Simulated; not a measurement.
Run report: SrCd, single-point calculation

System: SrCd (2 atoms in the cell).
Method: DFT, r2SCAN, plane waves, PAW, no spin polarisation.

The structure was built on a prototype by a generator; it need not be a known phase. Figures and captions count atoms from 1; the log counts them from 0 in places.

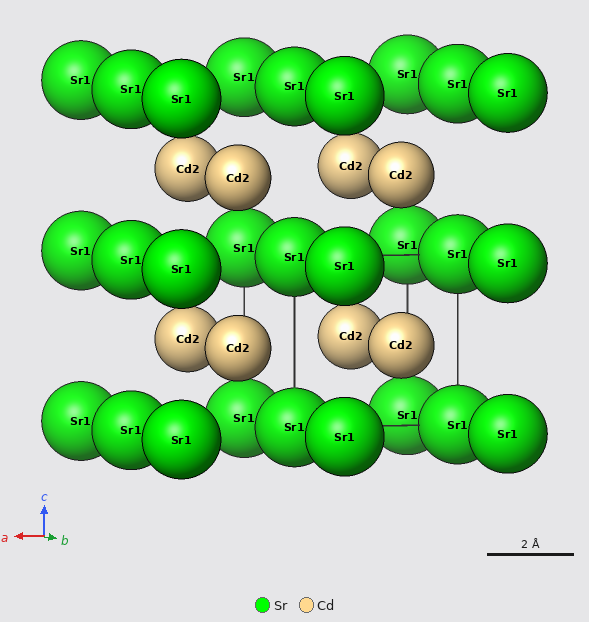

Figure 1. The input geometry (spheres-only view of the cell of the calculation, repeated 2 × 2 × 2, seen at an oblique angle; atoms are numbered from 1 in the order of the input). An atom can appear more than once, as a periodic image.

Input:
```yaml
crystal:
  lattice:
    - [4.0030019132, 0.0, 0.0]
    - [0.0, 4.0030019132, 0.0]
    - [0.0, 0.0, 4.0030019132]
  atoms:
    - { symbol: Sr, position: [0.0, 0.0, 0.0] }
    - { symbol: Cd, position: [0.5, 0.5, 0.5] }
basis:
  ecutwfc: "36.7 Ry"
  ecutrho_ratio: 4
  xc_grid: 2
kpoints:
  mp_grid: { grid: [8, 8, 8] }
hamiltonian:
  xc: r2scan
scf:
  occupations: { method: tetrahedron }
output:
  forces: true
  stress: true
  write_density: true
  write_potential: true
  elf: true
  volumetric_format: npy
```

Hardware: 4 threads of Arm Neoverse V1, 24 GiB of memory available, shared host.

Launched with:
```bash
dft run input.yaml --threads 4 --pin off --max-ram 9216MiB --backend cpu --events-out ev --progress --plain --runs-dir out
```

What the program printed:
```
Warning: output.forces, output.stress, relax.cell or npt_langevin: where a Kohn–Sham band that disperses or a degenerate level is filled in part under the method tetrahedron, the forces or the stress that this run publishes need not agree with its energy (scf.occupations.method in the input reference, under Limitations); prefer a smearing scheme for the forces or the stress
Warning: basis.ecutwfc = 499.3289376138798 eV is below the records' recommended 500 eV, and the density's cutoff is lower with it unless basis.ecutrho_ratio is high enough to keep the records' density cutoff: compare with a run at a higher cutoff
Warning: basis.ecutrho_ratio = 4 (ecutrho = 1997.3157504555193 eV) is below the records' recommended 2000 eV
Engine: dft, aarch64-unknown-linux-gnu
Pseudopotentials: kind: paw
Pseudopotential: Sr, paw, valence charge 10, recommended cutoff 500 eV (meta_gga), Sr.paw
Pseudopotential: Cd, paw, valence charge 20, recommended cutoff 500 eV (meta_gga), Cd.paw
Functional definition: r2SCAN
  parameter k0 = 0.174
  parameter k1 = 0.065
  parameter a1 = 4.9479
  exchange = r2scan_x(k0 = k0, k1 = k1, a1 = a1)
  correlation = r2scan_c
Crystal: 2 atoms, lattice volume = 64.144 Å³
Basis set: ecut = 499.3289376138798 eV, 1647 PW (Γ), exchange–correlation on 60×60×60 points (8 copies of the dense FFT grid, shifted against one another)
Bands: 19, of which v1, the nominal top of the filled ones, is band 15 counted from 1 (14 counted from 0)
Symmetry: 48 space group operations
Space group: Pm-3m (ITA 221), of the structure as read, at distance tolerance 4.0e-5 Å
k-points: 35 of 512
Non-local potential: Sr, projectors of the file, l = 0: 3, l = 1: 2, l = 2: 2
Non-local potential: Cd, projectors of the file, l = 0: 3, l = 1: 2, l = 2: 2, l = 3: 1
PAW form: soft (Blöchl's): semilocal exchange-correlation on the pseudo side does not see the compensation charge
PAW frozen core: Sr, regenerated for the run's functional (the file was generated under x = pbe(κ = 0.804, μ = 0.2195149727645171), c = pbe(β = 0.06672455060314922))
PAW frozen core: Cd, regenerated for the run's functional (the file was generated under x = pbe(κ = 0.804, μ = 0.2195149727645171), c = pbe(β = 0.06672455060314922))
PAW one-centre angular grid: Sr, 302 points (default); XC on 160 Gauss nodes
PAW one-centre angular grid: Cd, 590 points (default); XC on 160 Gauss nodes
Initial density: superposition of atomic densities (neutral atoms: chi_scale 0, normalization atom), corrected by the library's trained network
Initial wavefunctions: pseudopotential atomic-orbital guess
Functional: x = r2scan, c = r2scan; τ floored in thin density (d = 2e-4 eV/Å³)
SCF iter   1: F=—  HF=-11823.925733 eV  |F-HF|=—  |Δ(HF+E_count)|=         —  Δρ=4.25e-3  dr2=1.24e-2  dr2_τ=7.13e-3  ethr=1.77e-3  ⟨swp⟩=7.5  Hψ=3776  notcnv=0
preconditioner: auto → Kerker (q_TF=auto, 2.404 Å⁻¹)  [metal: no gap  n_scr=18 (ndim 8)  ℏωp=20.7 eV  f_vac=0.000]
SCF iter   2: F=—  HF=-11823.978763 eV  |F-HF|=—  |Δ(HF+E_count)|=   5.30e-2  Δρ=2.79e-3  dr2=7.24e-3  dr2_τ=2.79e-4  ethr=4.15e-5  ⟨swp⟩=2.9  Hψ=1568  notcnv=0  defer=1
SCF iter   3: F=—  HF=-11823.978777 eV  |F-HF|=—  |Δ(HF+E_count)|=   1.38e-5  Δρ=7.60e-4  dr2=9.01e-4  dr2_τ=6.53e-5  ethr=2.41e-5  ⟨swp⟩=3.6  Hψ=1205  notcnv=0  defer=1
SCF iter   4: F=—  HF=-11823.978791 eV  |F-HF|=—  |Δ(HF+E_count)|=   1.44e-5  Δρ=3.75e-4  dr2=9.56e-5  dr2_τ=5.78e-6  ethr=3.00e-6  ⟨swp⟩=3.0  Hψ=1154  notcnv=0  defer=1
SCF iter   5: F=—  HF=-11823.978766 eV  |F-HF|=—  |Δ(HF+E_count)|=   2.54e-5  Δρ=1.01e-4  dr2=1.33e-5  dr2_τ=5.01e-7  ethr=3.19e-7  ⟨swp⟩=2.3  Hψ=1067  notcnv=0  defer=1
SCF iter   6: F=—  HF=-11823.978773 eV  |F-HF|=—  |Δ(HF+E_count)|=   6.93e-6  Δρ=2.04e-5  dr2=2.53e-7  dr2_τ=2.04e-8  ethr=4.43e-8  ⟨swp⟩=3.0  Hψ=1263  notcnv=0  defer=1
SCF iter   7: F=-11823.978775 eV  HF=-11823.978775 eV  |F-HF|=2.38e-8  |Δ(HF+E_count)|=   1.93e-6  Δρ=4.55e-6  dr2=1.24e-8  dr2_τ=1.72e-9  ethr=3.33e-10  ⟨swp⟩=10.1  Hψ=4768  notcnv=0
SCF 1 converged in 7 iterations: F = -11823.978775 eV  dr2 = 1.24e-8
  greatest PAW one-centre occupation: 1.001 electrons in one spin orbital (limit 2), on the Cd atom at site 1 (counted from 0), in its partial waves of l = 0
```

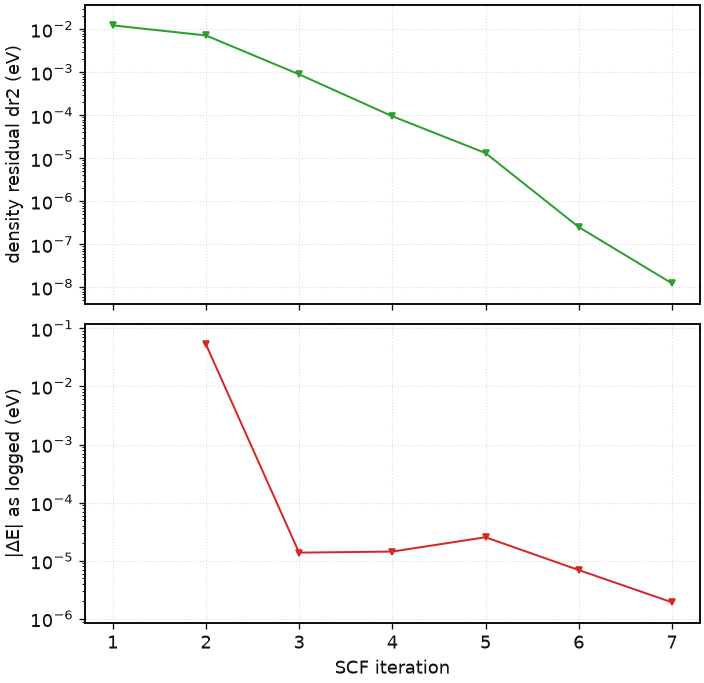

Figure 2. Convergence of the self-consistent field: density residual dr2 and size of the energy change against the SCF iteration. The residual falls at every step.

```
SCF converged after 7 iterations
Stability not checked: this state was not tested for a lower state beside it, because cold or Methfessel-Paxton smearing, or corrected tetrahedra, fill the levels in a way that the test cannot read (fill_not_monotonic; see scf.lower_state_search)
Free energy (F): -11823.978775 eV
Harris-Foulkes:  -11823.978775 eV  (|F-HF|=2.38e-8)
Internal energy: -11823.978332 eV  (E = F + TS)
E sigma→0 (E₀):  -11823.978775 eV
Entropy (-TS):   -0.000442 eV (-0.221 meV/atom)
Fermi energy:    9.228466 eV
--- Per-component energies (eV) ---
  E_band       = -613.733369
  E_kinetic    = 750.257877
  E_local      = -4453.101667  (includes V_loc(G=0)·N_el)
  E_nonlocal   = 233.185502
  E_hartree    = 1925.797516
  E_xc         = -331.669672
  E_vxc        = -424.283089  (∫ρ·V_xc dr)
  E_paw        = -6819.200438  (= ΣΔE_a)
  E_vpaw       = -598.889302  (= ΣTr[D̂ρ^β])
  E_aug_tail   = 0.000005  (compensation charges beyond the density's cutoff)
  E_vtau       = 27.500955  (kinetic-family band-sum trace: ∫τ·v_τ [+ j·A + Jᵃ·Aᵃ] dr)
  E_ewald      = -3128.536648
  E_core_change = -0.710807  (= ΣΔE_core)
  E_smearing   = -0.000442  (= −TS)
  E_closure    = -0.000000  (closes the sum)
  Σ components = -11823.978775   (vs F -11823.978775, Δ=0.00e0)
--- Forces (eV/Å), atoms counted from 1 ---
  atom   1  Sr    -0.00000000     0.00000000     0.00000000
  atom   2  Cd     0.00000000    -0.00000000    -0.00000000
  max |Σ_I F_I| component: 1.97e-28 eV/Å
--- Stress (GPa, compression-positive) ---
        0.709919       0.000000       0.000000
        0.000000       0.709919       0.000000
        0.000000       0.000000       0.709919
  P = ⅓ Tr σ = 0.7099 GPa (7.099 kbar)
--- Band table (eV; the first three rows and the last of 35) ---
  k-point 0: bands = ["-96.4171", "-56.5371", "-56.5371", "-56.5371", "-27.9207", "-9.2448", "-9.2448", "-9.2448", "0.1350", "0.1350", "0.2997", "0.2997", "0.2997", "3.1142", "10.8354", "10.8354", "13.4184", "13.4184", "13.4184"]
  k-point 1: bands = ["-96.4170", "-56.5372", "-56.5371", "-56.5371", "-27.9189", "-9.2793", "-9.2422", "-9.2422", "0.1391", "0.1623", "0.2943", "0.2943", "0.3014", "3.3032", "10.4415", "10.8940", "12.9691", "12.9691", "13.2136"]
  k-point 2: bands = ["-96.4170", "-56.5374", "-56.5371", "-56.5371", "-27.9146", "-9.3611", "-9.2360", "-9.2360", "0.1489", "0.2278", "0.2816", "0.2816", "0.3055", "3.8509", "9.1940", "11.0490", "12.3174", "12.3174", "13.6468"]
  k-point 34: bands = ["-96.4170", "-56.5376", "-56.5376", "-56.5376", "-27.8853", "-9.4070", "-9.4070", "-9.4070", "0.2109", "0.2109", "0.2109", "0.4428", "0.4428", "8.3615", "8.3615", "8.3615", "8.5095", "14.2363", "14.2363"]
```

File v_z.tsv:
```
# z_ang	v_es[eV]	v_tot[eV]
# format = dft-planar-average/11
# xc	r2scan
# density_cutoff_ev	1997.3157504555193
# datasets	Sr=:simpson_from_first_knot:soft:shift=0	Cd=:simpson_from_first_knot:soft:shift=0
# lattice	4.003001913	0.000000000	0.000000000
# lattice	0.000000000	4.003001913	0.000000000
# lattice	0.000000000	0.000000000	4.003001913
# sites	2
# site	38	0.000000000	0.000000000	0.000000000
# site	48	2.001500957	2.001500957	2.001500957
0.000000	-4.674887e0	-1.501335e1
0.133433	-4.036129e0	-1.424640e1
0.266867	-2.263124e0	-1.215143e1
0.400300	2.387645e-1	-9.456842e0
0.533734	2.898633e0	-6.502759e0
0.667167	5.160752e0	-3.878337e0
0.800600	6.700850e0	-2.037362e0
0.934034	7.490830e0	-1.008390e0
1.067467	7.663691e0	-7.656584e-1
1.200901	7.444983e0	-1.271890e0
1.334334	7.033330e0	-2.270475e0
1.467767	6.571732e0	-3.331449e0
1.601201	6.134967e0	-4.334534e0
1.734634	5.756266e0	-5.117276e0
1.868068	5.487395e0	-5.714252e0
2.001501	5.387907e0	-5.939411e0
2.134934	5.487395e0	-5.714252e0
2.268368	5.756266e0	-5.117276e0
2.401801	6.134967e0	-4.334534e0
2.535235	6.571732e0	-3.331449e0
2.668668	7.033330e0	-2.270475e0
2.802101	7.444983e0	-1.271890e0
2.935535	7.663691e0	-7.656584e-1
3.068968	7.490830e0	-1.008390e0
3.202402	6.700850e0	-2.037362e0
3.335835	5.160752e0	-3.878337e0
3.469268	2.898633e0	-6.502759e0
3.602702	2.387645e-1	-9.456842e0
3.736135	-2.263124e0	-1.215143e1
3.869569	-4.036129e0	-1.424640e1
```

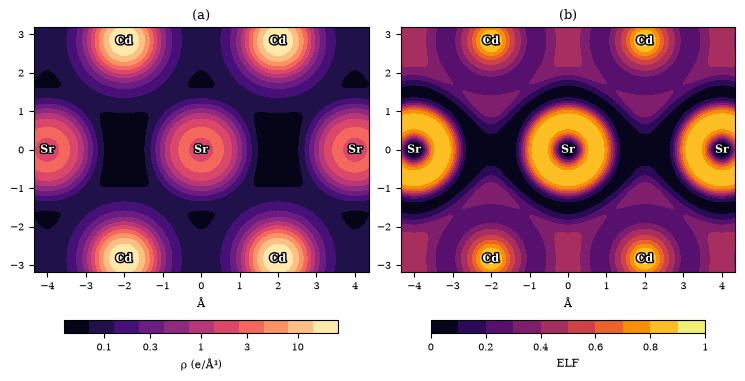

Figure 3. (a) valence electron density; (b) electron localisation function on the (011) plane of the conventional cell. Atoms in the plane: Sr and Cd. Sr–Cd (3.47 Å): ρ is about 0.09 e/Å³ halfway; the ELF is about 0.20 at the midpoint. Away from the nuclei the density in this plane falls to 0.04 e/Å³ at its lowest. The strong features right at Sr and Cd lie inside the PAW spheres (semicore, d or f shells) and say nothing about bonding. In a PAW calculation such maps are meaningful between the atoms, not at the nuclei.

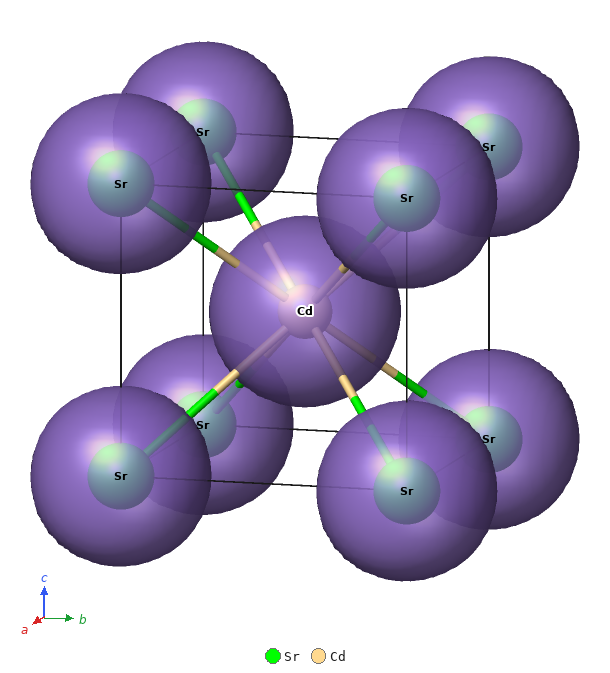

Figure 4. Isosurface of the valence pseudo-density at 0.2 e/Å³ (purple), seen slightly off an axis. Sticks mark near contacts. The outline is the cell set on symmetry axes. At this value the density breaks into separate islands; it holds about 85 % of the electrons treated as valence (semicore included). It is pinched off along the Sr–Cd (3.47 Å) contacts. On the grid the lowest density along these lines, outside the cores, is 0.08 e/Å³ (Sr–Cd, 3.47 Å).

Summary:

| quantity | value |
| --- | --- |
| outcome | converged |
| space group (tolerance 0.01 Å) | Pm-3m (221) |
| electrons treated | 30 |
| free energy | −11823.9788 eV |
| Fermi energy | 9.228 eV |
| pressure | 0.71 GPa |
| largest force (length of the vector) | under 0.001 eV/Å |
| wall time | 2.9 s (CPU time 7.5 s) |
| peak memory | 0.39 GiB |

Settings chosen away from the usual ones: basis.xc_grid = 2, scf.occupations.width = null, scf.occupations.method = "tetrahedron", basis.ecutwfc = "36.7 Ry". The program warns: the cutoff is below the recommended one; forces and stress from tetrahedron occupations may miss the slope of the energy.
